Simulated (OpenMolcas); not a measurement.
# ROHF/aug-pcseg-1 (RICD fitting) run of C3H2 (SMILES [CH]C#C)

Aim: the electrostatic solvation energy at fixed shape (PCM, chloroform) of C3H2 at ROHF/aug-pcseg-1 (RICD fitting), from 2 runs. 

Program for the calculation: OpenMolcas 26.06.

1 further run of the same task is left out (set aside as unsound or not needed).

**1. The system as given**

C3H2 has 5 atoms, charge 0, and is taken as a triplet. As SMILES, `[CH]C#C`. The shape is that of a GFN2-xTB optimisation.

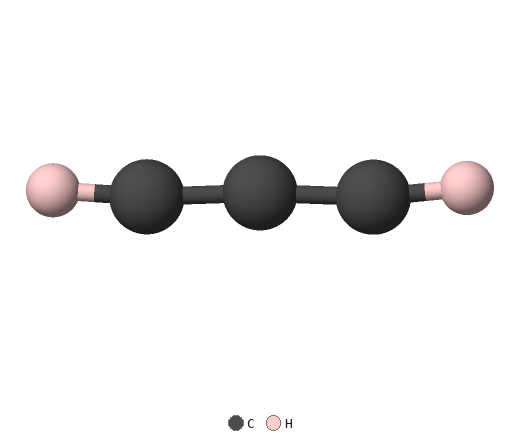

Viewed from a chosen angle; carbon dark grey, hydrogen pink.

**2. Energy and gradient at ROHF/aug-pcseg-1 (RICD fitting)**

run.inp reads:

```
* C3H2 Hartree-Fock
&GATEWAY
BasLib=$CurrDir
Coord
5
angstrom
C       -0.923870       0.606990      -0.606140
C        0.000820       0.001660       0.001450
C        0.873340      -0.679490       0.607010
H       -1.628170       1.198600      -1.108000
H        1.677880      -1.127760       1.105670
Basis=aug-pcseg-1
Group=NoSym
RICD
&SEWARD
&SCF
UHF
Spin=3
PrOrbitals=0
&RASSCF
FileOrb=$Project.UnaOrb
Spin=3
Nactel=2 0 0
Inactive=9
Ras2=2
OutOrbitals=Canonical
OrbListing=Few
&ALASKA
```

The basis set aug-pcseg-1 is read from a file made from the Basis Set Exchange's data (not shown).

Command:

```bash
$ export MOLCAS_MEM=1860
$ pymolcas run.inp > run.log
```

Log:

```text
--- Start Module: gateway ---
[...]
--- Stop Module: gateway /rc=_RC_ALL_IS_WELL_ ---
[...]
      Basis functions           87
[...]
       Convergence after  16 Iterations
[...]
::    Total SCF energy                               -114.6013221355
[...]
      Total spin, S                                     1.1072984534
[...]
--- Start Module: rasscf ---
[...]
      Number of active orbitals                  2
[...]
      Spin quantum number                      1.0
[...]
      Active orbitals                            2
[...]
      Number of CSFs                             1
[...]
      Number of root(s) required                 1
[...]
      Convergence after 15 iterations
[...]
      printout of CI-coefficients larger than  0.05 for root  1
      energy=    -114.551608
      conf/sym  11     Coeff  Weight
             1  uu   1.00000 1.00000
      Natural orbitals and occupation numbers for root  1
      sym 1:   1.000000   1.000000
      ************************************************************************************************************************
      *                                                    Final results                                                     *
[...]
::    RASSCF root number  1 Total energy:   -114.55160843
[...]
      Total electronic charge=   20.000000
      Total            charge=   -0.000000
[...]
      Dipole Moment (debye):
      Origin of the operator (angstrom)=   -0.0144   -0.0205    0.0007
                   X=  1.4224E-01               Y=  1.5023E-01               Z=  1.2848E-02           Total=  2.0728E-01
      Quadrupole Moment (debye*angstrom):
[...]
--- Stop Module: rasscf /rc=_RC_ALL_IS_WELL_ ---
[...]
--- Start Module: alaska ---
[...]
 *              Molecular gradients               *
 **************************************************
  Irreducible representation: a
 ------------------------------------------------------------------------------------------
                              X                       Y                       Z
 ------------------------------------------------------------------------------------------
  C1                3.86805213238572E-02    1.05707948447993E-02    1.44430021079498E-02
  C2               -8.00565407362347E-03    2.01780547040975E-03   -4.73224715734763E-03
  C3                8.08986036458315E-03    4.45658620795455E-02   -1.10955827526897E-02
  H4                1.77991082887487E-01   -1.61648249860832E-01    1.30242016027888E-01
  H5               -2.16755810502299E-01    1.04493787466055E-01   -1.28857188225801E-01
 ------------------------------------------------------------------------------------------
--- Stop Module: alaska /rc=_RC_ALL_IS_WELL_ ---
[...]
```

Run time: 8.7 s. Hardware: 1 thread of Arm Neoverse V1, shared host; peak memory 0.22 GiB.

**3. Energy and forces at ROHF/aug-pcseg-1 (RICD fitting, PCM chloroform)**

run.input reads:

```
>>> EXPORT MOLCAS_PRINT=2

&GATEWAY
 BasLib=$CurrDir
 Coord
 5
 angstrom
 C       -0.923870       0.606990      -0.606140
 C        0.000820       0.001660       0.001450
 C        0.873340      -0.679490       0.607010
 H       -1.628170       1.198600      -1.108000
 H        1.677880      -1.127760       1.105670
 Basis=aug-pcseg-1
 Group=NoSym
 RICD
 RF-Input
 PCM-Model
 Solvent=chloroform
 End of RF-Input

&SEWARD

&SCF
 UHF
 Spin=3
 Iterations=98
 Core
 PrOrbitals=0

&RASSCF
 FileOrb=$Project.UnaOrb
 Spin=3
 Nactel=2 0 0
 Inactive=9
 Ras2=2
 OutOrbitals=Canonical
 OrbListing=Few

&ALASKA
```

The basis set aug-pcseg-1 is read from a file made from the Basis Set Exchange's data (not shown).

Command:

```bash
$ export MOLCAS_MEM=1860
$ pymolcas run.input > run.log
```

Log:

```text
--- Start Module: gateway ---
[...]
--- Stop Module: gateway /rc=_RC_ALL_IS_WELL_ ---
[...]
      Basis functions           87
[...]
       Convergence after  17 Iterations
[...]
::    Total SCF energy                               -114.6039074929
[...]
      Total spin, S                                     1.1055789391
[...]
--- Start Module: rasscf ---
[...]
      Number of active orbitals                  2
[...]
      Spin quantum number                      1.0
[...]
      Active orbitals                            2
[...]
      Number of CSFs                             1
[...]
      Number of root(s) required                 1
[...]
      Convergence after 16 iterations
[...]
      printout of CI-coefficients larger than  0.05 for root  1
      energy=    -114.554718
      conf/sym  11     Coeff  Weight
             1  uu   1.00000 1.00000
      Natural orbitals and occupation numbers for root  1
      sym 1:   1.000000   1.000000
      ************************************************************************************************************************
      *                                                    Final results                                                     *
[...]
::    RASSCF root number  1 Total energy:   -114.55471841
[...]
      Total electronic charge=   20.000000
      Total            charge=   -0.000000
[...]
      Dipole Moment (debye):
      Origin of the operator (angstrom)=   -0.0144   -0.0205    0.0007
                   X=  1.6486E-01               Y=  1.6891E-01               Z=  1.6576E-02           Total=  2.3661E-01
      Quadrupole Moment (debye*angstrom):
[...]
--- Stop Module: rasscf /rc=_RC_ALL_IS_WELL_ ---
[...]
--- Start Module: alaska ---
[...]
 *              Molecular gradients               *
 **************************************************
  Irreducible representation: a
 ------------------------------------------------------------------------------------------
                              X                       Y                       Z
 ------------------------------------------------------------------------------------------
  C1                2.93512924906518E-02    1.78027735431412E-02    7.92184024030140E-03
  C2               -7.82937844210319E-03    2.11377326793738E-03   -4.65500147395900E-03
  C3                1.79272918040749E-02    3.82555947178131E-02   -4.67361748846518E-03
  H4                1.81280929070091E-01   -1.64724832977458E-01    1.32682297561232E-01
  H5               -2.20755462104259E-01    1.06504517214966E-01   -1.31273080971168E-01
 ------------------------------------------------------------------------------------------
--- Stop Module: alaska /rc=_RC_ALL_IS_WELL_ ---
[...]
```

Wall time 16 s (1 thread of Arm Neoverse V1, shared host); peak memory 0.22 GiB.

**4. Outcome**

At ROHF/aug-pcseg-1 (RICD fitting):

| quantity | value |
| --- | --- |
| gas phase: total energy | -114.55161 Eh |
| gas phase: dipole moment | 0.21 D |
| PCM, chloroform: total energy | -114.55472 Eh |
| PCM, chloroform: dipole moment | 0.24 D |
| energy change from gas to solvent at fixed shape | -0.085 eV |

What this shows: This program's gradients are faulty for this kind of reference, so any forces in the log (PCM, chloroform) can't be trusted; the energy can. This program's gradients are faulty for this kind of reference, so any forces in the log (gas phase) can't be trusted; the energy can. The solvent model (PCM, chloroform) lowers the energy by 0.08 eV (−8.2 kJ/mol) at the same shape. It holds the electrostatic part alone, without cavity or dispersion terms. Mulliken charges (gas phase) run from -0.43 on C1 to +0.56 on C2; in a basis this large or diffuse they mean little.
